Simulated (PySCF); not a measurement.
## Run report: CH7FSi2, geometry relaxation

The run: geometry relaxation of CH7FSi2, SMILES C[SiH](F)[SiH3]. Method and program: PBE0-D3(BJ)/def2-SVPD geometry optimisation, gas phase (PySCF 2.14.0).

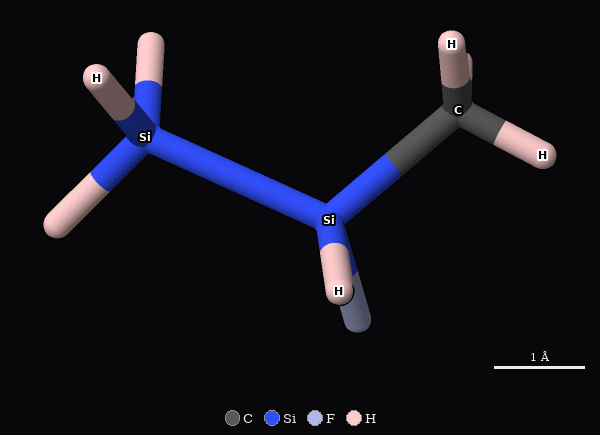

**Figure 1.** The starting structure (stick view, seen on its broad side). Bond lengths as drawn: C–H 1.09 Å, C–Si 1.90 Å, F–Si 1.63 Å, H–Si 1.46 to 1.47 Å and Si–Si 2.31 Å.

Summary:

| quantity | value |
| --- | --- |
| outcome | converged |
| total energy | −720.540398 hartree |
| dipole moment | 1.92 D |
| point group | C1 |
| hardware | 1 CPU thread, shared host |
| wall time | 90 s |
| peak memory | 0.6 GiB |

The input:
```
{"job": {"xc": "PBE0", "basis": "def2-SVPD", "d3": "d3bj", "grid": 2, "kind": "geom"}, "charge": 0, "multiplicity": 1}
C     -1.057480    -1.340834    -0.401395
Si    -0.580201     0.492615    -0.283374
F     -0.506862     1.011074    -1.821966
Si     1.469533     0.872582     0.705385
H     -0.277002    -1.921512    -0.886899
H     -1.222179    -1.770138     0.582237
H     -1.968965    -1.477953    -0.977401
H     -1.723522     1.257675     0.218417
H      1.351782     0.854890     2.167315
H      2.466526    -0.146796     0.356375
H      2.048371     2.168396     0.341306
```

The first line tells a small driver script what to run in PySCF; the rest is the geometry in Å.

Launch command:
```bash
OMP_NUM_THREADS=1 python <driver script> task.json out
```

Log:
```
step   0  E = -720.53522399  max force = 0.023408
step   1  E = -720.53969557  max force = 0.005492
step   2  E = -720.54016018  max force = 0.002247
step   3  E = -720.54021016  max force = 0.000546
step   4  E = -720.54022615  max force = 0.000508
step   5  E = -720.54026025  max force = 0.001305
step   6  E = -720.54029091  max force = 0.001578
step   7  E = -720.54033145  max force = 0.001231
step   8  E = -720.54036159  max force = 0.000559
step   9  E = -720.54038217  max force = 0.000648
step  10  E = -720.54039239  max force = 0.000934
step  11  E = -720.54039655  max force = 0.000634
step  12  E = -720.54039784  max force = 0.000195
optimisation converged
```

Trajectory as extended XYZ (Å, eV, eV/Å), 10 of the 13 frames kept, from step=0 to step=12:
```
11
Properties=species:S:1:pos:R:3:forces:R:3 step=0 energy=-19606.76212
C    -1.0575   -1.3408   -0.4014    0.3570   0.6931   0.1868
Si   -0.5802    0.4926   -0.2834   -0.6388  -1.2037  -0.1868
F    -0.5069    1.0111   -1.8220    0.3100   0.3394  -0.9759
Si    1.4695    0.8726    0.7054    0.1882   0.0717   0.1930
H    -0.2770   -1.9215   -0.8869    0.3844  -0.1849  -0.1787
H    -1.2222   -1.7701    0.5822   -0.0658  -0.1975   0.5037
H    -1.9690   -1.4780   -0.9774   -0.4010   0.1235  -0.2330
H    -1.7235    1.2577    0.2184   -0.2821   0.3199   0.5785
H     1.3518    0.8549    2.1673   -0.1537  -0.0407   0.5719
H     2.4665   -0.1468    0.3564    0.2241  -0.4566  -0.2387
H     2.0484    2.1684    0.3413    0.0776   0.5358  -0.2209
11
Properties=species:S:1:pos:R:3:forces:R:3 step=1 energy=-19606.88380
C    -1.0357   -1.3818   -0.3008   -0.0808  -0.0606  -0.2824
Si   -0.6351    0.4402   -0.4184    0.1186   0.0459   0.2569
F    -0.5211    0.8990   -2.0062   -0.0968  -0.1311   0.2023
Si    1.4187    0.9165    0.6239   -0.0241  -0.0107  -0.0997
H    -0.2439   -1.9951   -0.7567   -0.0114   0.0188  -0.0004
H    -1.1570   -1.7107    0.7428    0.0225   0.1316   0.0229
H    -1.9783   -1.5911   -0.8312    0.0260  -0.0430   0.0259
H    -1.7331    1.2382    0.2121   -0.0084   0.0281  -0.1474
H     1.2535    0.8671    2.1101   -0.0160  -0.0129  -0.0091
H     2.4106   -0.1286    0.2218    0.0449   0.0397   0.0161
H     1.9229    2.2669    0.2345    0.0254  -0.0056   0.0150
11
Properties=species:S:1:pos:R:3:forces:R:3 step=3 energy=-19606.89780
C    -1.0474   -1.3882   -0.3112   -0.0174  -0.0043  -0.0059
Si   -0.6337    0.4301   -0.3925    0.0068  -0.0089   0.0269
F    -0.5389    0.8694   -1.9811    0.0006   0.0040  -0.0281
Si    1.4304    0.9194    0.6196    0.0010  -0.0096  -0.0007
H    -0.2529   -1.9996   -0.7625    0.0072   0.0029   0.0069
H    -1.1661   -1.6987    0.7384    0.0046  -0.0086   0.0021
H    -1.9896   -1.5995   -0.8383   -0.0014   0.0065   0.0061
H    -1.7371    1.2471    0.1974    0.0025   0.0095  -0.0013
H     1.2677    0.8669    2.1061    0.0015  -0.0067  -0.0010
H     2.4478   -0.1018    0.2217    0.0047   0.0092  -0.0066
H     1.9213    2.2756    0.2342   -0.0101   0.0061   0.0017
11
Properties=species:S:1:pos:R:3:forces:R:3 step=4 energy=-19606.89824
C    -1.0501   -1.3898   -0.3094   -0.0029   0.0072   0.0261
Si   -0.6324    0.4278   -0.3908   -0.0079  -0.0099  -0.0063
F    -0.5403    0.8646   -1.9808    0.0064   0.0030  -0.0175
Si    1.4325    0.9196    0.6169    0.0038  -0.0024   0.0059
H    -0.2556   -2.0019   -0.7597    0.0018  -0.0010  -0.0012
H    -1.1675   -1.6994    0.7410    0.0018  -0.0087  -0.0053
H    -1.9933   -1.5993   -0.8346   -0.0030   0.0023  -0.0011
H    -1.7340    1.2492    0.1965    0.0045   0.0051   0.0070
H     1.2724    0.8605    2.1035    0.0034  -0.0065  -0.0020
H     2.4571   -0.0918    0.2133    0.0014   0.0047  -0.0086
H     1.9127    2.2810    0.2358   -0.0092   0.0060   0.0031
11
Properties=species:S:1:pos:R:3:forces:R:3 step=5 energy=-19606.89916
C    -1.0570   -1.3938   -0.3006    0.0242   0.0222   0.0671
Si   -0.6290    0.4214   -0.3886   -0.0275  -0.0030  -0.0629
F    -0.5428    0.8502   -1.9826    0.0117  -0.0054   0.0178
Si    1.4381    0.9214    0.6078    0.0051   0.0127   0.0119
H    -0.2648   -2.0095   -0.7500   -0.0100  -0.0076  -0.0167
H    -1.1706   -1.7007    0.7512   -0.0042  -0.0028  -0.0127
H    -2.0035   -1.5987   -0.8210   -0.0038  -0.0073  -0.0127
H    -1.7237    1.2543    0.1958    0.0049  -0.0031   0.0156
H     1.2884    0.8375    2.0944    0.0070  -0.0062  -0.0026
H     2.4817   -0.0603    0.1818   -0.0038  -0.0031  -0.0116
H     1.8849    2.2989    0.2437   -0.0036   0.0037   0.0068
11
Properties=species:S:1:pos:R:3:forces:R:3 step=7 energy=-19606.90110
C    -1.0693   -1.4012   -0.2678    0.0362   0.0099   0.0400
Si   -0.6246    0.4079   -0.3891   -0.0196   0.0169  -0.0633
F    -0.5515    0.8117   -1.9913    0.0028  -0.0111   0.0479
Si    1.4499    0.9312    0.5777   -0.0048   0.0185   0.0066
H    -0.2897   -2.0309   -0.7203   -0.0146  -0.0066  -0.0166
H    -1.1728   -1.6961    0.7882   -0.0061   0.0085  -0.0054
H    -2.0239   -1.6017   -0.7751   -0.0017  -0.0100  -0.0095
H    -1.7027    1.2611    0.1978   -0.0044  -0.0108   0.0048
H     1.3440    0.7599    2.0605    0.0084  -0.0055  -0.0012
H     2.5284    0.0297    0.0704   -0.0058  -0.0077  -0.0114
H     1.8138    2.3490    0.2809    0.0097  -0.0021   0.0082
11
Properties=species:S:1:pos:R:3:forces:R:3 step=8 energy=-19606.90192
C    -1.0707   -1.4025   -0.2500    0.0197  -0.0059  -0.0023
Si   -0.6261    0.4048   -0.3907   -0.0043   0.0190  -0.0161
F    -0.5598    0.7968   -1.9951   -0.0043  -0.0044   0.0288
Si    1.4533    0.9370    0.5617   -0.0072   0.0099   0.0002
H    -0.2977   -2.0388   -0.7048   -0.0060  -0.0012  -0.0041
H    -1.1690   -1.6889    0.8085   -0.0017   0.0078   0.0022
H    -2.0288   -1.6059   -0.7504   -0.0003  -0.0038   0.0005
H    -1.7003    1.2609    0.1993   -0.0083  -0.0087  -0.0052
H     1.3754    0.7167    2.0398    0.0054  -0.0047  -0.0006
H     2.5378    0.0706    0.0080   -0.0040  -0.0051  -0.0083
H     1.7876    2.3699    0.3056    0.0110  -0.0030   0.0049
11
Properties=species:S:1:pos:R:3:forces:R:3 step=9 energy=-19606.90248
C    -1.0680   -1.4017   -0.2368   -0.0020  -0.0155  -0.0333
Si   -0.6309    0.4062   -0.3913    0.0070   0.0123   0.0319
F    -0.5711    0.7914   -1.9964   -0.0081   0.0048  -0.0014
Si    1.4538    0.9407    0.5494   -0.0046  -0.0002  -0.0059
H    -0.2983   -2.0408   -0.6932    0.0043   0.0041   0.0073
H    -1.1612   -1.6802    0.8240    0.0033   0.0029   0.0066
H    -2.0282   -1.6113   -0.7312    0.0008   0.0025   0.0084
H    -1.7064    1.2587    0.2012   -0.0079  -0.0039  -0.0100
H     1.4002    0.6809    2.0221    0.0014  -0.0036  -0.0001
H     2.5344    0.0951   -0.0430   -0.0015  -0.0014  -0.0043
H     1.7774    2.3816    0.3269    0.0071  -0.0021   0.0008
11
Properties=species:S:1:pos:R:3:forces:R:3 step=11 energy=-19606.90287
C    -1.0598   -1.3980   -0.2267   -0.0152  -0.0041  -0.0185
Si   -0.6428    0.4148   -0.3859    0.0045  -0.0051   0.0326
F    -0.5963    0.8021   -1.9901   -0.0044   0.0097  -0.0194
Si    1.4523    0.9408    0.5360    0.0036  -0.0063  -0.0047
H    -0.2867   -2.0317   -0.6845    0.0074   0.0050   0.0053
H    -1.1430   -1.6706    0.8368    0.0049  -0.0051   0.0010
H    -2.0218   -1.6200   -0.7120    0.0012   0.0028   0.0042
H    -1.7255    1.2550    0.2102    0.0007   0.0013   0.0023
H     1.4261    0.6390    2.0014   -0.0006  -0.0006   0.0003
H     2.5158    0.1048   -0.1004    0.0009   0.0015  -0.0002
H     1.7834    2.3845    0.3472   -0.0029   0.0009  -0.0029
11
Properties=species:S:1:pos:R:3:forces:R:3 step=12 energy=-19606.90291
C    -1.0579   -1.3968   -0.2257   -0.0081   0.0051   0.0029
Si   -0.6474    0.4180   -0.3805   -0.0017  -0.0073   0.0038
F    -0.6086    0.8107   -1.9842   -0.0015   0.0054  -0.0061
Si    1.4528    0.9390    0.5314    0.0045  -0.0036  -0.0001
H    -0.2821   -2.0255   -0.6858    0.0026   0.0018  -0.0025
H    -1.1356   -1.6716    0.8378    0.0021  -0.0050  -0.0032
H    -2.0206   -1.6223   -0.7075    0.0006  -0.0001  -0.0019
H    -1.7308    1.2543    0.2196    0.0038   0.0007   0.0100
H     1.4355    0.6265    1.9947    0.0011   0.0008  -0.0001
H     2.5101    0.1051   -0.1180    0.0011   0.0007  -0.0002
H     1.7861    2.3831    0.3500   -0.0046   0.0015  -0.0026
```

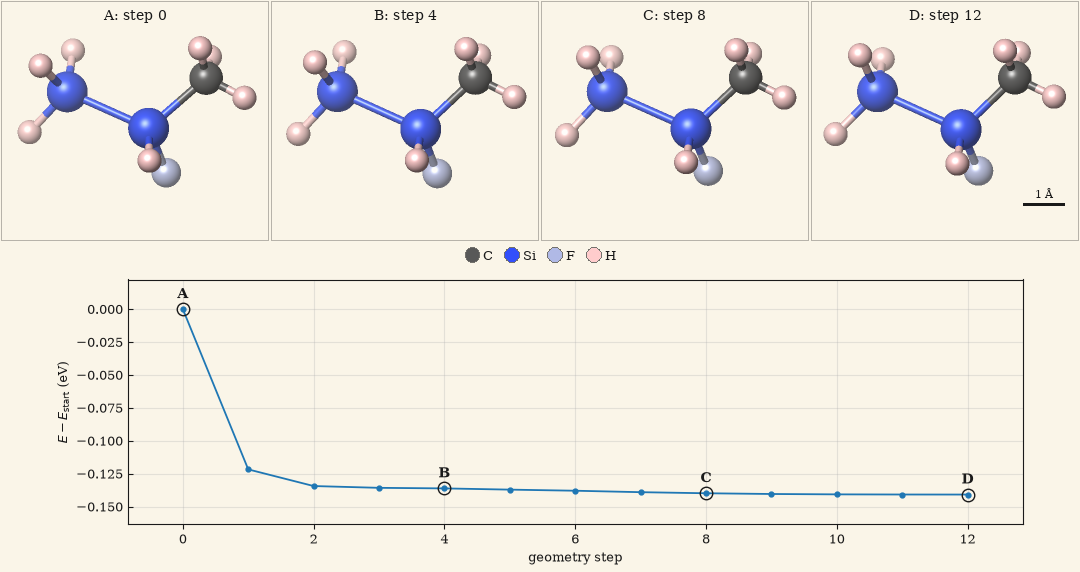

**Figure 2.** Frames of the relaxation (ball-and-stick view, seen at a tilt) above the curves, on which the letters mark them (steps are counted from 0).

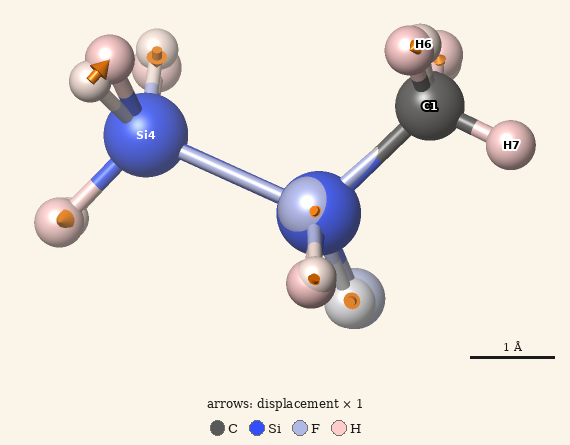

**Figure 3.** Start (faint) and end (solid) with the displacements as orange arrows, at true length (ball-and-stick view, seen at a tilt). The two geometries are laid on each other by the best rigid fit. H9 moves most after the best rigid fit: 0.35 Å. Largest moves by element: H 0.35 Å, F 0.21 Å, Si 0.11 Å, C 0.06 Å. Distances before and after: Si2–Si4 2.307 → 2.348 Å, C1–Si2 1.898 → 1.867 Å, Si2–H8 1.464 → 1.494 Å, Si4–H9 1.467 → 1.496 Å. Among the angles that change: Si4–Si2–H8 117.4° → 111.6°, F3–Si2–H8 101.1° → 105.9°, C1–Si2–F3 105.1° → 108.5°. After 12 geometry steps the energy has fallen by 0.141 eV. The largest force component goes from 1.2 to 0.01 eV/Å. (Atoms are counted from 1 in the order of the input.)

Hardware: one thread of Arm Neoverse V2. The machine was shared with other jobs.
